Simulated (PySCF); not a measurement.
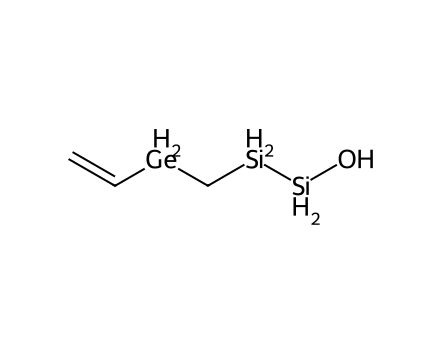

Skeletal drawing of a molecule.

Write the SMILES.

C=[CH][GeH2][CH2][SiH2][SiH2]O

Give the formula, hydrogens included.

C3H12GeOSi2.

An optimisation with GFN2-xTB gave a structure of which point group?

C1. Other conformers may differ.

More results for the same structure follow; atom numbers are the same in all pictures, views and colours differ. The computed structure is the end point of a GFN2-xTB optimisation. No frequency run is at hand to confirm it as a minimum.

### Charges

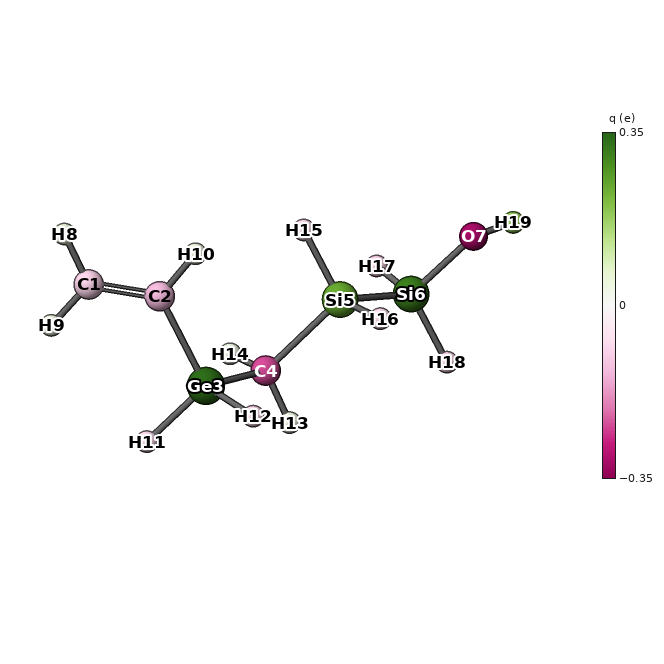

Atoms are coloured by their Hirshfeld charges. No frequency run is at hand to confirm it as a minimum. Level of theory: PBE0/pcSseg-1, gas phase (PySCF 2.14.0).

Give the Hirshfeld charges atom by atom.

```csv
atom,value (e)
C1,−0.09
C2,−0.13
Ge3,0.34
C4,−0.24
Si5,0.24
Si6,0.31
O7,−0.32
H8,0.05
H9,0.04
H10,0.04
H11,−0.08
H12,−0.08
H13,0.04
H14,0.04
H15,−0.08
H16,−0.07
H17,−0.09
H18,−0.09
H19,0.18
```

### Electronic properties

No frequency run is at hand to confirm it as a minimum. Level of theory: PBE0/pcSseg-1, gas phase (PySCF 2.14.0).

Estimate the LUMO energy (Kohn–Sham orbital).

−0.60 eV.

Estimate the dipole moment.

1.52 D.

Estimate the HOMO energy (Kohn–Sham orbital).

−7.66 eV.

### NMR shielding

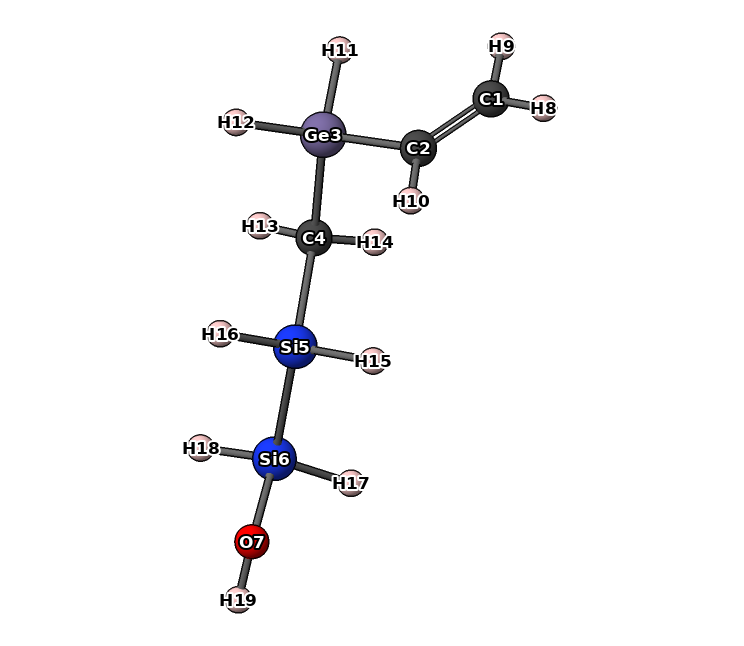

The questions are on isotropic NMR shieldings of the H atoms. No frequency run is at hand to confirm it as a minimum. Level of theory: GIAO PBE0/pcSseg-1 NMR shielding, non-relativistic, gas phase (PySCF 2.14.0).

List the isotropic NMR shieldings of the H atoms.

```csv
atom,σ (ppm)
H8,25.25
H9,25.57
H10,24.94
H11,27.39
H12,27.41
H13,32.11
H14,32.05
H15,27.50
H16,27.51
H17,26.12
H18,26.14
H19,31.39
```

The geometry is semi-empirical. Around Ge, Si such bond lengths and angles can be off by a tenth of an ångström or more and by several degrees, and values that hang on the shape move with them.

Run time: the PBE0/pcSseg-1 NMR shielding run behind this (19 atoms in its input) took 81 s of wall time on one thread of Arm Neoverse N1, with a peak memory of 1.1 GiB. The host was shared, so the time is rough.
